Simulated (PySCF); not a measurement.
# Geometry relaxation, with input and output: GaH3O2

The run: geometry relaxation of GaH3O2. Method and program: RKS PBE0-D4/def2-TZVP, density fitting (PySCF 2.14.0).

The geometry is a transition state displaced along its imaginary mode. The reaction was set up to form O2–H4 and to break Ga1–O2 and O3–H4 (atoms counted from 1 in the order of the input); sticks are drawn by distance alone.

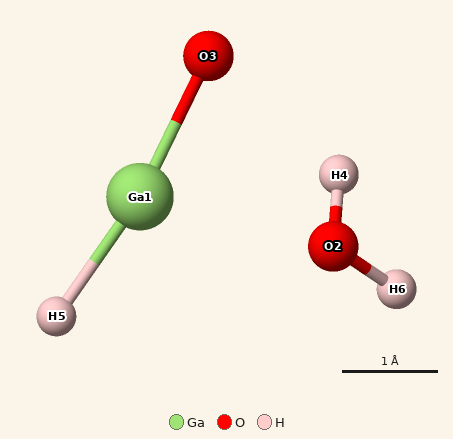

The input geometry (ball-and-stick view, seen on its broad side; atoms are numbered from 1 in the order of the input). Sticks mark near contacts. Bond lengths as drawn: Ga–H 1.54 Å, Ga–O 1.66 Å and H–O 0.82 to 0.98 Å.

### Input
```python
import json, numpy as np
from pyscf import gto, scf, dft, mp, cc
EV, BOHR = 27.211386245988, 0.529177210903
mol = gto.M(atom="""
Ga -0.113594 1.117953 -0.163285
O 0.482806 -0.947185 0.301220
O -0.505577 0.408450 -1.611435
H 0.081766 -0.989012 -0.417121
H 0.116850 1.993951 1.079981
H -0.062251 -1.584057 0.810640
""", basis="def2-tzvp", charge=0, spin=0, max_memory=7225, verbose=0)
def mean_field(mol, dm=None):
    mf = dft.RKS(mol, xc="pbe0").density_fit()
    mf.conv_tol = 1e-9; mf.grids.level = 4
    mf.kernel(dm0=dm)
    if not mf.converged: mf = mf.newton().run(mf.mo_coeff, mf.mo_occ)
    assert mf.converged
    return mf
def d4(mol):
    from pyscf.dispersion.dftd4 import DFTD4Dispersion
    real = gto.M(atom=[(mol.atom_pure_symbol(i), mol.atom_coord(i)) for i in range(6)], unit='B', charge=mol.charge, spin=None, basis='def2-svp', verbose=0)
    r = DFTD4Dispersion(real, xc="pbe0", atm=True).get_dispersion(grad=True); return r["energy"], r["gradient"]
def energy_and_gradient(mol, dm=None):
    mf = mean_field(mol, dm); e, g = d4(mol)
    return mf, (mf.e_tot + e) * EV, (mf.nuc_grad_method().kernel()[:6] + g) * EV / BOHR
out = {}
# rational-function steps on a BFGS-updated Hessian; the first Hessian (eV/A^2) comes from GFN2-xTB
H = np.load("h0.npy"); x = mol.atom_coords(unit="A").ravel(); dm = old = None; trust = 0.2; steps = []
for it in range(90):
    mol.set_geom_(x.reshape(-1, 3), unit="A"); mf, e, g = energy_and_gradient(mol, dm); g = g.ravel(); dm = mf.make_rdm1()
    print(f"relax step {it + 1}: E = {e:.6f} eV, largest force component {abs(g).max():.4f} eV/A", flush=True); steps.append([e, x.reshape(-1, 3).tolist(), (-g).reshape(-1, 3).tolist()])
    if abs(g).max() < 0.008: out['converged'] = True; break
    if old is not None:
        s, z = x - old[0], g - old[1]
        if s @ z > 1e-8: H = H + np.outer(z, z) / (s @ z) - np.outer(H @ s, H @ s) / (s @ H @ s)
        trust = max(0.03, trust / 2) if e > old[2] + 1e-4 else min(0.35, trust * 1.3)
    w, V = np.linalg.eigh(H); w = np.maximum(abs(w), 0.08); f = V.T @ g; M = np.diag(np.append(w, 0.0)); M[-1, :-1] = M[:-1, -1] = f
    dx = V @ (-f / (w - np.linalg.eigvalsh(M)[0])); big = np.linalg.norm(dx.reshape(-1, 3), axis=1).max(); dx *= min(1, trust / big)
    old = (x, g, e); x = x + dx
out.update(energy=e, forces=steps[-1][2], positions=steps[-1][1], steps=steps)
out['s2'] = mf.spin_square()[0]; out['nelec'] = mol.nelec
print(f"Total energy {out['energy']:.6f} eV, <S^2> {out['s2']:.4f}")
json.dump(out, open("out.json", "w"), default=float)
```

Launch command:
```bash
OMP_NUM_THREADS=4 python run.py
```

### What the program printed
```
relax step 1: E = -56510.045714 eV, largest force component 11.7587 eV/A
relax step 2: E = -56510.894419 eV, largest force component 2.2530 eV/A
relax step 3: E = -56511.017853 eV, largest force component 0.6595 eV/A
relax step 4: E = -56511.015337 eV, largest force component 1.0065 eV/A
relax step 5: E = -56511.034685 eV, largest force component 0.4273 eV/A
relax step 6: E = -56511.038928 eV, largest force component 0.3613 eV/A
relax step 7: E = -56511.043211 eV, largest force component 0.0679 eV/A
relax step 8: E = -56511.043401 eV, largest force component 0.0566 eV/A
relax step 9: E = -56511.043464 eV, largest force component 0.0070 eV/A
```

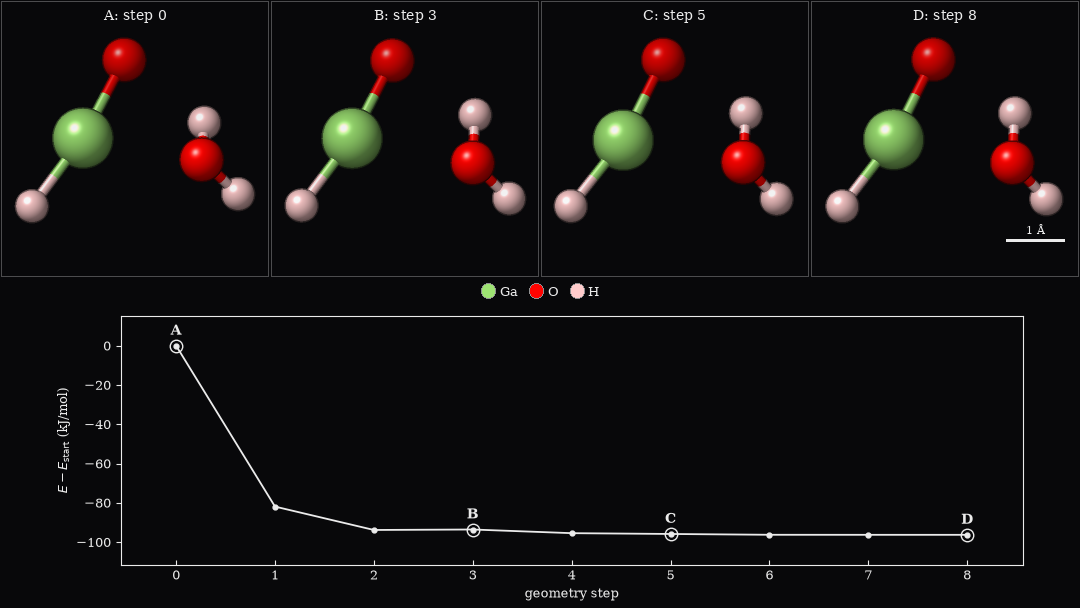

Frames of the relaxation (ball-and-stick view, seen at a tilt) above the curves, on which the letters mark them (the first geometry is step 0 here and step 1 in the log).

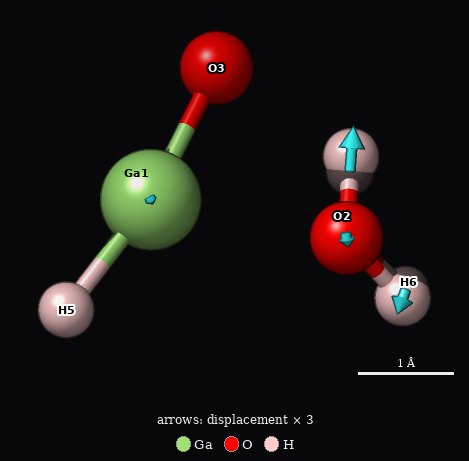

Start (faint) and end (solid) with the displacements as teal arrows, magnified 3 times (ball-and-stick view, seen at a tilt). The two geometries are laid on each other by the best rigid fit. The energy falls by 96.3 kJ/mol in 8 geometry steps. The largest force component goes from 12 to 0.007 eV/Å. The largest move after the best rigid fit is that of H4, 0.16 Å. Largest moves by element: H 0.16 Å, O 0.06 Å, Ga 0.03 Å. Among the contacts that change: O2–H4 0.824 → 0.997 Å, O2–H6 0.981 → 0.962 Å, Ga1–O3 1.660 → 1.672 Å, Ga1–H5 1.538 → 1.529 Å. Among the angles that change: H4–O2–H6 98.6° → 108.5°. (Atoms are counted from 1 in the order of the input.)

```
Total energy -56511.043464 eV, <S^2> 0.0000
```

### Trajectory as extended XYZ (Å, eV, eV/Å), 9 frames, from step=1 to step=9
```
6
Properties=species:S:1:pos:R:3:forces:R:3 step=1 energy=-56510.04571
Ga   -0.1136    1.1180   -0.1633   -0.0093   0.5416   0.2891
O     0.4828   -0.9472    0.3012    4.7763  -0.7240  11.5772
O    -0.5056    0.4084   -1.6114   -0.2284   0.1759  -0.3649
H     0.0818   -0.9890   -0.4171   -5.3815  -0.4676 -11.7587
H     0.1168    1.9940    1.0800    0.0156  -0.0930  -0.1306
H    -0.0623   -1.5841    0.8106    0.8273   0.5663   0.3883
6
Properties=species:S:1:pos:R:3:forces:R:3 step=2 energy=-56510.89442
Ga   -0.1162    1.1607   -0.1691   -0.1185  -0.1465  -0.1056
O     0.4320   -1.0404    0.3401    2.1749   1.5259   1.6482
O    -0.5124    0.4580   -1.6290    0.1231   0.0682   0.1593
H     0.1077   -0.9765   -0.5373   -1.2613  -0.4964  -2.2530
H     0.1077    2.0109    1.0721    0.0669   0.0482   0.0771
H    -0.0188   -1.6131    0.9234   -0.9850  -1.0003   0.4741
6
Properties=species:S:1:pos:R:3:forces:R:3 step=3 energy=-56511.01785
Ga   -0.0953    1.1606   -0.1098    0.0046  -0.3739  -0.5720
O     0.4151   -1.0322    0.3656   -0.5115  -0.2232   0.3703
O    -0.2636    0.5259   -1.6616    0.0271   0.2261   0.6595
H     0.1459   -1.0053   -0.5847    0.0682   0.0435  -0.1447
H    -0.0150    1.9993    1.1717    0.0033  -0.0869  -0.0465
H    -0.1868   -1.6510    0.8193    0.4074   0.4143  -0.2676
6
Properties=species:S:1:pos:R:3:forces:R:3 step=4 energy=-56511.01534
Ga   -0.0846    1.1360   -0.1362    0.1508   0.3514   0.8974
O     0.4294   -0.9858    0.3350   -0.1339  -0.4506   0.8939
O    -0.4751    0.4885   -1.5950   -0.2474  -0.3581  -1.0065
H     0.0726   -0.9931   -0.5745   -0.1588  -0.0136  -0.6600
H     0.1492    1.9713    1.1124    0.0579   0.0612   0.0808
H    -0.0958   -1.6208    0.8533    0.3322   0.4092  -0.2064
6
Properties=species:S:1:pos:R:3:forces:R:3 step=5 energy=-56511.03468
Ga   -0.0562    1.1263   -0.1087   -0.0423   0.1012   0.2834
O     0.3879   -0.9983    0.3248    0.4273   0.3859  -0.0656
O    -0.4417    0.5343   -1.6160    0.0192  -0.0914  -0.1747
H     0.0700   -0.9598   -0.6111   -0.1332  -0.1509  -0.2451
H     0.1790    1.9088    1.1815    0.0339   0.0380  -0.0101
H    -0.1419   -1.6183    0.8177   -0.3041  -0.2835   0.2112
6
Properties=species:S:1:pos:R:3:forces:R:3 step=6 energy=-56511.03893
Ga   -0.0740    1.1210   -0.0531   -0.0621  -0.1568  -0.3613
O     0.4186   -1.0191    0.2674    0.0895   0.0242   0.3285
O    -0.4959    0.5602   -1.5789    0.0654   0.1268   0.2868
H     0.0626   -0.9795   -0.6532   -0.1133   0.0458  -0.2552
H     0.2263    1.9216    1.2147   -0.0005  -0.0378   0.0184
H    -0.1350   -1.6161    0.7810    0.0203  -0.0024  -0.0185
6
Properties=species:S:1:pos:R:3:forces:R:3 step=7 energy=-56511.04321
Ga   -0.0767    1.1160   -0.0864    0.0247  -0.0092   0.0154
O     0.4059   -0.9983    0.3071   -0.0679  -0.0517   0.0169
O    -0.4274    0.5354   -1.6130   -0.0135  -0.0108  -0.0235
H     0.0837   -0.9721   -0.6356    0.0159   0.0028  -0.0064
H     0.1714    1.9097    1.1945   -0.0073   0.0177   0.0179
H    -0.1571   -1.6058    0.8000    0.0492   0.0504  -0.0202
6
Properties=species:S:1:pos:R:3:forces:R:3 step=8 energy=-56511.04340
Ga   -0.0722    1.1126   -0.0815   -0.0029   0.0032   0.0201
O     0.4078   -1.0013    0.3041    0.0144   0.0277  -0.0566
O    -0.4219    0.5373   -1.6109    0.0045  -0.0112  -0.0167
H     0.0913   -0.9728   -0.6415    0.0040   0.0012   0.0341
H     0.1599    1.9100    1.2020    0.0020  -0.0038  -0.0004
H    -0.1511   -1.6112    0.7945   -0.0208  -0.0180   0.0195
6
Properties=species:S:1:pos:R:3:forces:R:3 step=9 energy=-56511.04346
Ga   -0.0734    1.1088   -0.0835    0.0011   0.0041   0.0056
O     0.4135   -1.0003    0.3043    0.0064   0.0033   0.0030
O    -0.4229    0.5298   -1.6122    0.0032  -0.0019  -0.0019
H     0.0950   -0.9744   -0.6399   -0.0070  -0.0028  -0.0059
H     0.1605    1.9078    1.1988   -0.0016  -0.0016  -0.0025
H    -0.1463   -1.6071    0.7986   -0.0010  -0.0021   0.0018
```

### Summary

```csv
quantity,value
outcome,converged
total energy,−56511.0435 eV
largest force (length of the vector) at the end,0.010 eV/Å
hardware,"4 threads of INTEL XEON PLATINUM @ 2.30GHz, 23 GiB of memory available, shared host"
wall time,35 s (CPU time 1.9 min)
peak memory,1.3 GiB
```

Hardware: 4 threads of Intel Xeon Platinum 8581C. The machine was shared with other jobs.
